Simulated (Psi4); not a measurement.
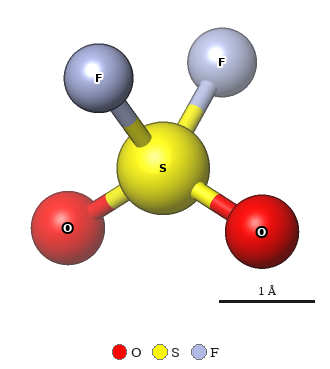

**Figure 1.** The input geometry (ball-and-stick view, seen at a tilt). Bond lengths as drawn: F–S 1.54 Å and O–S 1.40 Å.

SO$_{2}$F$_{2}$: single-point calculation

System: SO$_{2}$F$_{2}$.
Method: wB97X-D/aug-cc-pVDZ, RKS (Psi4 1.11).

The geometry comes from this level: PBE0-D4/def2-TZVP.

### Input (f2o2s.py)
```python
import psi4

psi4.set_memory('1600 MB')
psi4.set_num_threads(1)
psi4.core.set_output_file('psi4.out', False)

molecule = psi4.geometry("""
O     -0.388200    -0.151100     1.421700
S      0.070900    -0.096900     0.095900
O      1.129600    -0.862200    -0.418700
F     -1.140900    -0.267600    -0.837400
F      0.328600     1.377800    -0.261400
units angstrom
symmetry c1
""")

psi4.set_options({
    'basis': 'aug-cc-pVDZ',
    'scf_type': 'df',
    'damping_percentage': 30,
})

result, w = psi4.energy('wb97x-d', molecule=molecule, return_wfn=True)
print(f'wb97x-d energy: {result:.10f} Eh')
```

Run as:
```bash
python f2o2s.py
```

### Log
```
=> Loading Basis Set <=

    Name: AUG-CC-PVDZ
    Role: ORBITAL
    Keyword: BASIS

   => WB97X-D: Empirical Dispersion <=

    Chai and Head-Gordon Dispersion Correction

        s6 =       1.000000

         ---------------------------------------------------------
                                   SCF
                              RKS Reference
                        1 Threads,   1525 MiB Core
         ---------------------------------------------------------

  ==> Geometry <==

    Molecular point group: c1
    Full point group: C1

    Geometry (in Angstrom), charge = 0, multiplicity = 1:

       Center              X                  Y                   Z               Mass
    ------------   -----------------  -----------------  -----------------  -----------------
         O           -0.375381542551    -0.168619705453     1.439024900076    15.994914619570
         S            0.083718457449    -0.114419705453     0.113224900076    31.972071174400
         O            1.142418457449    -0.879719705453    -0.401375099924    15.994914619570
         F           -1.128081542551    -0.285119705453    -0.820075099924    18.998403162730
         F            0.341418457449     1.360280294547    -0.244075099924    18.998403162730

  Running in c1 symmetry.

  Rotational constants: A =      0.17039  B =      0.16831  C =      0.16802 [cm^-1]
  Rotational constants: A =   5108.04209  B =   5045.89519  C =   5037.14986 [MHz]
  Nuclear repulsion =  291.836081150759412

  Charge       = 0
  Multiplicity = 1
  Electrons    = 50
  Nalpha       = 25
  Nbeta        = 25

  ==> Algorithm <==

  SCF Algorithm Type is DF.
  DIIS enabled.
  MOM disabled.
  Fractional occupation disabled.
  Guess Type is SAD.
  Energy threshold   = 1.00e-06
  Density threshold  = 1.00e-06
  Integral threshold = 1.00e-12

  ==> Primary Basis <==

  Basis Set: AUG-CC-PVDZ
    Blend: AUG-CC-PVDZ
    Number of shells: 47
    Number of basis functions: 119
    Number of Cartesian functions: 129
    Spherical Harmonics?: true
    Max angular momentum: 2

  ==> DFT Potential <==

   => LibXC <=

    Version 7.1.2

   => Composite Functional: WB97X-D <=

    wB97X-D Hyb-GGA Exchange-Correlation Functional

    Deriv               =              1
    GGA                 =           TRUE
    Meta                =          FALSE

    Exchange Hybrid     =           TRUE
    MP2 Hybrid          =          FALSE

   => Exchange-Correlation Functionals <=

    1.0000   wB97X-D range-separated functional

   => Exact (HF) Exchange <=

    0.7780            HF,LR [omega = 0.2000]
    0.2220               HF

   => LibXC Density Thresholds  <==

    XC_HYB_GGA_XC_WB97X_D:  1.00E-14

   => Molecular Quadrature <=

    Radial Scheme          =       TREUTLER
    Pruning Scheme         =           NONE
    Nuclear Scheme         =       TREUTLER

    Blocking Scheme        =         OCTREE
    BS radius alpha        =              1
    Pruning alpha          =              1
    Radial Points          =             75
    Spherical Points       =            302
    Total Points           =         109816
    Total Blocks           =            887
    Max Points             =            256
    Max Functions          =            119
    Weights Tolerance      =       1.00E-15

   => Loading Basis Set <=

    Name: (AUG-CC-PVDZ AUX)
    Role: JKFIT
    Keyword: DF_BASIS_SCF

  ==> Integral Setup <==

  DFHelper Memory: AOs need 0.153 GiB; user supplied 0.775 GiB.
  SCF_SUBTYPE=INCORE selected. In-core MEM_DF algorithm will be used.
  Using in-core AOs.

  ==> MemDFJK: Density-Fitted J/K Matrices <==

    J tasked:                   Yes
    K tasked:                   Yes
    wK tasked:                  Yes
    Omega:                2.000E-01
    Memory [MiB]:               793
    Algorithm:                 Core
    Schwarz Cutoff:           1E-12
    Mask sparsity (%):       0.0000
    Fitting Condition:        1E-10

   => Auxiliary Basis Set <=

  Basis Set: (AUG-CC-PVDZ AUX)
    Blend: AUG-CC-PVDZ-JKFIT
    Number of shells: 152
    Number of basis functions: 472
    Number of Cartesian functions: 554
    Spherical Harmonics?: true
    Max angular momentum: 3

  Cached 100.0% of DFT collocation blocks in 0.343 [GiB].

  Minimum eigenvalue in the overlap matrix is 1.4944120935E-03.
  Reciprocal condition number of the overlap matrix is 2.0860429090E-04.
    Using symmetric orthogonalization.

  ==> Pre-Iterations <==

  SCF Guess: Superposition of Atomic Densities via on-the-fly atomic UHF (no occupation information).

   -------------------------
    Irrep   Nso     Nmo
   -------------------------
     A        119     119
   -------------------------
    Total     119     119
   -------------------------

  ==> Iterations <==

                           Total Energy        Delta E     RMS |[F,P]|

   @DF-RKS iter SAD:  -748.65114269323237   -7.48651e+02   0.00000e+00
   @DF-RKS iter   1:  -747.84799859250063    8.03144e-01   7.98738e-03 DIIS/ADIIS
   @DF-RKS iter   2:  -747.61725679431447    2.30742e-01   1.06798e-02 DIIS/ADIIS/DAMP=30%
   @DF-RKS iter   3:  -748.41591284285050   -7.98656e-01   1.40373e-03 DIIS/ADIIS/DAMP=30%
   @DF-RKS iter   4:  -748.12753922182424    2.88374e-01   1.64783e-03 DIIS/ADIIS/DAMP=30%
   @DF-RKS iter   5:  -748.17311681149226   -4.55776e-02   1.05125e-03 DIIS/ADIIS/DAMP=30%
   @DF-RKS iter   6:  -748.19142644461351   -1.83096e-02   2.91381e-04 DIIS/ADIIS/DAMP=30%
   @DF-RKS iter   7:  -748.17860515789573    1.28213e-02   2.37289e-04 DIIS/ADIIS/DAMP=30%
   @DF-RKS iter   8:  -748.17964671508958   -1.04156e-03   1.15840e-04 DIIS/ADIIS/DAMP=30%
   @DF-RKS iter   9:  -748.17906503657241    5.81679e-04   7.01761e-05 DIIS/DAMP=30%
   @DF-RKS iter  10:  -748.17835493241932    7.10104e-04   3.03054e-05 DIIS/DAMP=30%
   @DF-RKS iter  11:  -748.17790329950572    4.51633e-04   1.76801e-05 DIIS/DAMP=30%
   @DF-RKS iter  12:  -748.17763943122952    2.63868e-04   1.06166e-05 DIIS/DAMP=30%
   @DF-RKS iter  13:  -748.17750859692887    1.30834e-04   3.75416e-06 DIIS/DAMP=30%
   @DF-RKS iter  14:  -748.17740501592982    1.03581e-04   1.96169e-06 DIIS/DAMP=30%
   @DF-RKS iter  15:  -748.17733598447137    6.90315e-05   1.17513e-06 DIIS/DAMP=30%
   @DF-RKS iter  16:  -748.17730925673948    2.67277e-05   7.05163e-07 DIIS/DAMP=30%
   @DF-RKS iter  17:  -748.17731042908258   -1.17234e-06   2.69450e-08 DIIS/DAMP=30%
   @DF-RKS iter  18:  -748.17728770600650    2.27231e-05   2.62185e-07 DIIS/DAMP=30%
   @DF-RKS iter  19:  -748.17729299603684   -5.29003e-06   9.61585e-08 DIIS/DAMP=30%
   @DF-RKS iter  20:  -748.17729226268784    7.33349e-07   3.54816e-08 DIIS/DAMP=30%
  Energy and wave function converged.

  ==> Post-Iterations <==

   Electrons on quadrature grid:
      Ntotal   =   49.9999213400 ; deviation = -7.866e-05

    Orbital Energies [Eh]
    ---------------------

    Doubly Occupied:

       1A    -89.415239     2A    -24.936531     3A    -24.936514
       4A    -19.340434     5A    -19.340420     6A     -8.395907
       7A     -6.345842     8A     -6.345085     9A     -6.342274
      10A     -1.486731    11A     -1.410805    12A     -1.281212
      13A     -1.213173    14A     -0.845843    15A     -0.760348
      16A     -0.690871    17A     -0.678658    18A     -0.629072
      19A     -0.623284    20A     -0.595889    21A     -0.576110
      22A     -0.528996    23A     -0.518742    24A     -0.476775
      25A     -0.461062

    Virtual:

      26A      0.042185    27A      0.084186    28A      0.089604
      29A      0.092310    30A      0.101473    31A      0.117818
      32A      0.156431    33A      0.199529    34A      0.205202
      35A      0.211267    36A      0.221016    37A      0.223992
      38A      0.244983    39A      0.271815    40A      0.282284
      41A      0.294394    42A      0.307656    43A      0.320662
      44A      0.321032    45A      0.335151    46A      0.372542
      47A      0.383335    48A      0.392358    49A      0.432645
      50A      0.455630    51A      0.500229    52A      0.503578
      53A      0.575007    54A      0.585331    55A      0.711065
      56A      0.737128    57A      0.785073    58A      0.789390
      59A      0.817126    60A      0.882879    61A      0.917210
      62A      0.954431    63A      0.965314    64A      1.037526
      65A      1.054009    66A      1.054613    67A      1.124045
      68A      1.144844    69A      1.153394    70A      1.160532
      71A      1.166937    72A      1.197092    73A      1.228862
      74A      1.262695    75A      1.281797    76A      1.334566
      77A      1.364099    78A      1.388862    79A      1.405877
      80A      1.409255    81A      1.420649    82A      1.469565
      83A      1.505109    84A      1.505217    85A      1.505955
      86A      1.589509    87A      1.716941    88A      1.720995
      89A      1.752730    90A      1.803624    91A      1.982139
      92A      1.982705    93A      2.039422    94A      2.080975
      95A      2.140036    96A      2.701567    97A      2.857990
      98A      3.091456    99A      3.099759   100A      3.283418
     101A      3.317242   102A      3.327304   103A      3.344843
     104A      3.364667   105A      3.380903   106A      3.387296
     107A      3.403540   108A      3.577541   109A      3.643812
     110A      4.473814   111A      4.476926   112A      4.507569
     113A      4.526492   114A      4.557041   115A      4.597221
     116A      4.610763   117A      4.647034   118A      4.655001
     119A      4.771294

    Final Occupation by Irrep:
              A
    DOCC [    25 ]
    NA   [    25 ]
    NB   [    25 ]

  @DF-RKS Final Energy:  -748.17729226268784

   => Energetics <=

    Nuclear Repulsion Energy =            291.8360811507594121
    One-Electron Energy =               -1612.2358264866234094
    Two-Electron Energy =                 618.0759946908033271
    DFT Exchange-Correlation Energy =     -45.8530893301840408
    Empirical Dispersion Energy =          -0.0004522874431097
    VV10 Nonlocal Energy =                  0.0000000000000000
    Total Energy =                       -748.1772922626878426

Computation Completed

Properties will be evaluated at   0.000000,   0.000000,   0.000000 [a0]

Properties computed using the SCF density matrix

 Multipole Moments:

 ------------------------------------------------------------------------------------
     Multipole            Electronic (a.u.)      Nuclear  (a.u.)        Total (a.u.)
 ------------------------------------------------------------------------------------

 L = 1.  Multiply by 2.5417464519 to convert [e a0] to [Debye]
 Dipole X            :         -0.9477829            0.7479968           -0.1997861
 Dipole Y            :          1.2952935           -1.0223140            0.2729795
 Dipole Z            :         -1.2822604            1.0118444           -0.2704159
 Magnitude           :                                                    0.4330786

 ------------------------------------------------------------------------------------

	total time  =          9 seconds =       0.15 minutes
```

### Standard output
```
wb97x-d energy: -748.1772922627 Eh
```

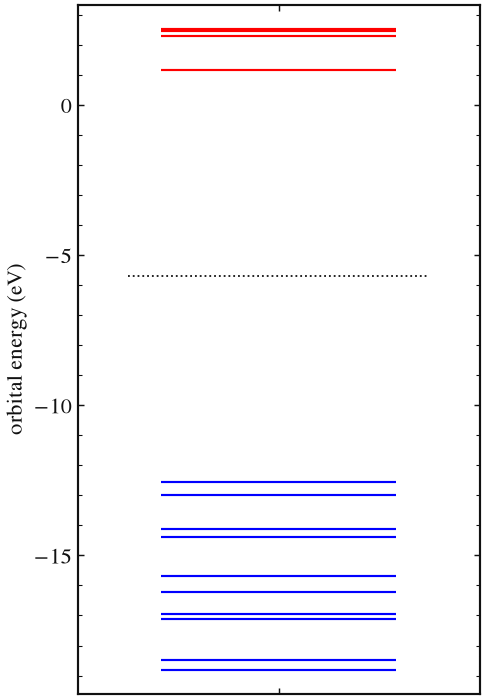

**Figure 2.** Orbital energies near the frontier; the dotted line parts filled from empty levels, and levels within 0.02 eV of each other stand side by side. Highest filled −12.55 eV, lowest empty 1.15 eV, 13.70 eV apart.

### Key numbers

| quantity | value |
| --- | --- |
| outcome | converged |
| total energy | −748.177292 hartree |
| dispersion energy | −0.000452 hartree |
| basis functions | 119 |
| HOMO | −12.55 eV |
| LUMO | 1.15 eV |
| dipole moment | 1.10 D |
| hardware | 1 thread of Intel Xeon (Sapphire Rapids), 64 GiB of memory available, shared host |
| wall time | 11 s |
| peak memory | 0.74 GiB |
